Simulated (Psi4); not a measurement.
# CH3F3Si (SMILES C[Si](F)(F)F): CCSD/6-31G(d) (spherical functions)

Aim: the vertical ionisation energy of CH3F3Si at CCSD/6-31G* (spherical functions), from 2 runs. 

Program for the calculation: Psi4 1.11.

**1. The system as given**

CH3F3Si: 8 atoms, total charge 0, spin state singlet. As SMILES, `C[Si](F)(F)F`. Geometry: relaxed at PBE0-D4/def2-TZVP.

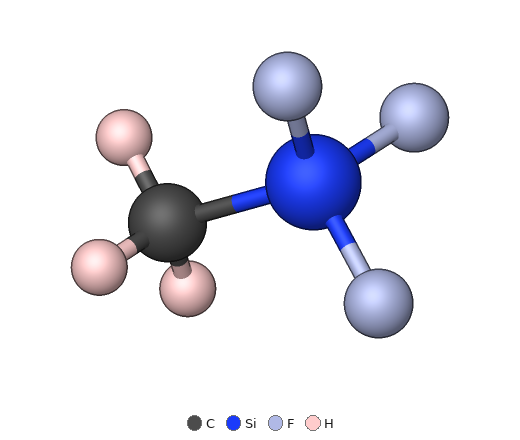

The structure, seen from a chosen angle (carbon dark grey, silicon blue, fluorine light blue, hydrogen pink).

**2. A single-point energy at CCSD/6-31G(d) (spherical functions)**

Contents of job.json:

```json
{
  "schema_name": "qcschema_input",
  "schema_version": 1,
  "molecule": {
    "schema_name": "qcschema_molecule",
    "schema_version": 2,
    "symbols": ["C", "Si", "F", "F", "F", "H", "H", "H"],
    "geometry": [-1.52179645, -0.34525296, 0.99021649, 1.32809952, 0.26739625, -0.862471, 3.72918553, -1.03405814, 0.33863892, 1.07601006, -0.76155963, -3.65170676, 1.91618229, 3.18607825, -1.05408923, -1.89388352, -2.37198423, 1.09509629, -1.30447794, 0.37775625, 2.9103672, -3.15546468, 0.57390982, 0.1283124],
    "molecular_charge": 0,
    "molecular_multiplicity": 1,
    "fix_symmetry": "c1"
  },
  "driver": "energy",
  "model": {
    "method": "ccsd",
    "basis": "6-31G*"
  },
  "keywords": {
    "puream": true,
    "e_convergence": 1e-09,
    "d_convergence": 1e-08,
    "scf_type": "pk",
    "num_frozen_docc": 9
  }
}
```

Launch:

```sh
psi4 --qcschema job.json -n 1 --memory 1600MB
```

stdout:

```text
[...]
  Running in c1 symmetry.
[...]
  Nuclear repulsion =  263.834403678802005
[...]
  Multiplicity = 1
[...]
  Nalpha       = 25
  Nbeta        = 25
[...]
    Number of basis functions: 80
[...]
   @RHF iter   1:  -626.95935342825589   -1.01997e+00   6.39497e-03 DIIS/ADIIS
[...]
   @RHF iter  10:  -627.06801620195631   -4.77485e-12   4.40330e-09 DIIS
[...]
    Orbital Energies [Eh]
    ---------------------
    Doubly Occupied:
       1A    -68.888002     2A    -26.306453     3A    -26.306443
       4A    -26.306423     5A    -11.234540     6A     -6.232294
       7A     -4.340933     8A     -4.340932     9A     -4.338328
      10A     -1.626687    11A     -1.597477    12A     -1.597450
      13A     -0.985645    14A     -0.808014    15A     -0.736335
      16A     -0.736324    17A     -0.708849    18A     -0.683992
      19A     -0.683988    20A     -0.658175    21A     -0.658161
      22A     -0.640453    23A     -0.584178    24A     -0.584141
      25A     -0.518977
[...]
  @RHF Final Energy:  -627.06801620195631
   => Energetics <=
    Nuclear Repulsion Energy =            263.8344036788020048
    One-Electron Energy =               -1397.5984474470051282
    Two-Electron Energy =                 506.6960275662466415
    Total Energy =                       -627.0680162019564250
[...]
 Multipole Moments:
 ------------------------------------------------------------------------------------
     Multipole            Electronic (a.u.)      Nuclear  (a.u.)        Total (a.u.)
 ------------------------------------------------------------------------------------
 L = 1.  Multiply by 2.5417464519 to convert [e a0] to [Debye]
 Dipole X            :          5.6939665           -6.4951306           -0.8011641
 Dipole Y            :          1.2241556           -1.3962588           -0.1721032
 Dipole Z            :         -3.7017790            4.2228542            0.5210752
 Magnitude           :                                                    0.9710833
[...]
      * MP2 total energy                      = -627.789940542804970
[...]
      * CCSD total energy                     = -627.811287383905324
[...]
```

The result, in JSON:

```text
{
 "driver": "energy",
 "model": {
  "method": "ccsd",
  "basis": "6-31G*"
 },
 "success": true,
 "return_result": -627.8112873839053,
 "properties": {
  "calcinfo_nbasis": 80,
  "calcinfo_nmo": 80,
  "calcinfo_nalpha": 25,
  "calcinfo_nbeta": 25,
  "calcinfo_natom": 8,
  "nuclear_repulsion_energy": 263.834403678802,
  "return_energy": -627.8112873839053,
  "scf_one_electron_energy": -1397.5984474470051,
  "scf_two_electron_energy": 506.69602756624664,
  "scf_dipole_moment": [-0.8011640784448124, -0.17210320577089, 0.5210751955772324],
  "scf_total_energy": -627.0680162019563,
  "scf_iterations": 10,
  "mp2_same_spin_correlation_energy": -0.19528527184548328,
  "mp2_opposite_spin_correlation_energy": -0.5266390690070063,
  "mp2_singles_energy": -1.3473594230123339e-27,
  "mp2_doubles_energy": -0.7219243408524896,
  "mp2_correlation_energy": -0.7219243408524896,
  "mp2_total_energy": -627.789940542805,
  "ccsd_same_spin_correlation_energy": -0.17471635171004118,
  "ccsd_opposite_spin_correlation_energy": -0.5685548302428042,
  "ccsd_singles_energy": 0.0,
  "ccsd_doubles_energy": -0.7432711819528454,
  "ccsd_correlation_energy": -0.7432711819528455,
  "ccsd_total_energy": -627.8112873839053,
  "ccsd_iterations": 16
 }
}
```

Run time: 13 s. Hardware: 1 thread of Intel Xeon 6975P-C (Granite Rapids), shared host; peak memory 0.43 GiB.

**3. The doublet cation, same level**

Contents of calc.py:

```python
import psi4

psi4.set_memory('1600 MB')
psi4.set_num_threads(1)
psi4.core.set_output_file('psi4.out', False)

mol = psi4.geometry("""
1 2
C     -1.52179645    -0.34525296     0.99021649
Si     1.32809952     0.26739625    -0.86247100
F      3.72918553    -1.03405814     0.33863892
F      1.07601006    -0.76155963    -3.65170676
F      1.91618229     3.18607825    -1.05408923
H     -1.89388352    -2.37198423     1.09509629
H     -1.30447794     0.37775625     2.91036720
H     -3.15546468     0.57390982     0.12831240
units au
symmetry c1
""")

options = {'basis': '6-31G*', 'reference': 'uhf', 'puream': True, 'e_convergence': 1e-09, 'd_convergence': 1e-08, 'scf_type': 'pk', 'num_frozen_docc': 9, 'maxiter': 200}
psi4.set_options(options)

E = psi4.energy("ccsd")
print(f'ccsd energy: {E:.10f} Eh')
```

Launch:

```sh
python calc.py
```

psi4.out:

```text
[...]
  Running in c1 symmetry.
[...]
  Nuclear repulsion =  263.834403678802005
[...]
  Multiplicity = 2
[...]
  Nalpha       = 25
  Nbeta        = 24
[...]
    Number of basis functions: 80
[...]
   @UHF iter   1:  -626.48185706553090   -5.42478e-01   6.31828e-03 ADIIS/DIIS
[...]
   @UHF iter  14:  -626.60489553840057   -1.93268e-12   5.14219e-09 DIIS
[...]
   @S^2 Observed:                7.570141906E-01
[...]
    Orbital Energies [Eh]
    ---------------------
    Alpha Occupied:
       1A    -69.200589     2A    -26.545838     3A    -26.545826
       4A    -26.545822     5A    -11.593791     6A     -6.540125
       7A     -4.653135     8A     -4.646228     9A     -4.646227
      10A     -1.860420    11A     -1.830140    12A     -1.830120
      13A     -1.358422    14A     -1.057068    15A     -0.970841
      16A     -0.970836    17A     -0.967290    18A     -0.922602
      19A     -0.922588    20A     -0.906801    21A     -0.906792
      22A     -0.879239    23A     -0.878676    24A     -0.878669
      25A     -0.866557
    Alpha Virtual:
[...]
  @UHF Final Energy:  -626.60489553840057
   => Energetics <=
    Nuclear Repulsion Energy =            263.8344036788020048
    One-Electron Energy =               -1384.2799684775372953
    Two-Electron Energy =                 493.8406692603346073
    Total Energy =                       -626.6048955384005694
  UHF NO Occupations:
  HONO-2 :   23  A 1.9989595
  HONO-1 :   24  A 1.9982928
[...]
 Multipole Moments:
 ------------------------------------------------------------------------------------
     Multipole            Electronic (a.u.)      Nuclear  (a.u.)        Total (a.u.)
 ------------------------------------------------------------------------------------
 L = 1.  Multiply by 2.5417464519 to convert [e a0] to [Debye]
 Dipole X            :          3.7787940           -6.4951306           -2.7163366
 Dipole Y            :          0.8124206           -1.3962588           -0.5838382
 Dipole Z            :         -2.4566449            4.2228542            1.7662093
 Magnitude           :                                                    3.2922405
[...]
      * MP2 total energy                      = -627.315344685972605
[...]
      * CCSD total energy                     = -627.337506218017893
```

On the terminal:

```text
ccsd energy: -627.3375062180 Eh
```

It took 35 s on 1 thread of Intel Xeon 6975P-C (Granite Rapids), shared host; peak memory 0.47 GiB.

**4. Outcome**

At CCSD/6-31G* (spherical functions), 9 core orbitals frozen:

| quantity | value |
| --- | --- |
| singlet CH3F3Si: total energy | -627.81129 Eh |
| singlet CH3F3Si: HOMO energy (Hartree–Fock orbitals) | -14.12 eV |
| singlet CH3F3Si: LUMO energy (Hartree–Fock orbitals) | 5.07 eV |
| singlet CH3F3Si: HOMO–LUMO gap (Hartree–Fock orbitals) | 19.19 eV |
| singlet CH3F3Si: correlation energy (9 core orbitals frozen) | -743.3 mEh |
| singlet CH3F3Si: T1 diagnostic | 0.012 |
| doublet cation: total energy | -627.33751 Eh |
| doublet cation: HOMO energy (Hartree–Fock orbitals) (highest over α and β) | -23.49 eV |
| doublet cation: LUMO energy (Hartree–Fock orbitals) (lowest over α and β) | -11.16 eV |
| doublet cation: correlation energy (9 core orbitals frozen) | -732.6 mEh |
| doublet cation: ⟨S²⟩ of the reference determinant | 0.757 |
| doublet cation: T1 diagnostic | 0.030 |
| vertical ionisation energy (to the doublet cation) | 12.892 eV |

**Reading.** The vertical ionisation energy comes to 12.89 eV (1244 kJ/mol).
